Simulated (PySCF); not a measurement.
```xyz
2

P     0.0000    0.0000   -0.0452
H     0.0000    0.0000    1.3878
```

The calculation used PySCF 2.14.0, PBE0/6-311G(d,p), non-relativistic, at a bond length of 1.433 Å.

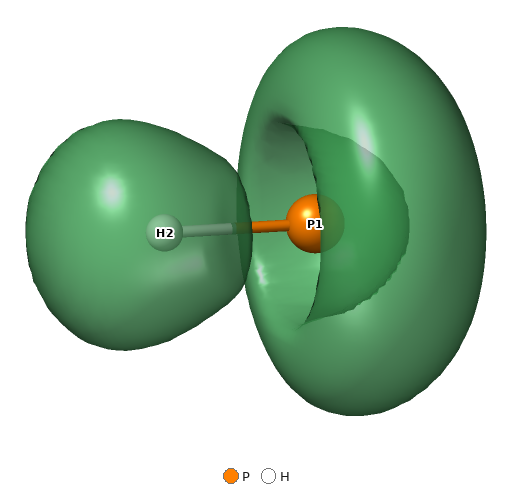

PH (triplet). Isosurface of the electron localisation function at 0.8 (green), seen from one side. Core shells and regions of very low density are left out.

What do the ELF domains correspond to?

At this value the surface marks out one region around a hydrogen nucleus and one ring or bowl of non-bonding electrons around P.

Values along some short contacts:
P–H (1.43 Å): the ELF climbs to about 1 towards the hydrogen, as it does in any bond to H.
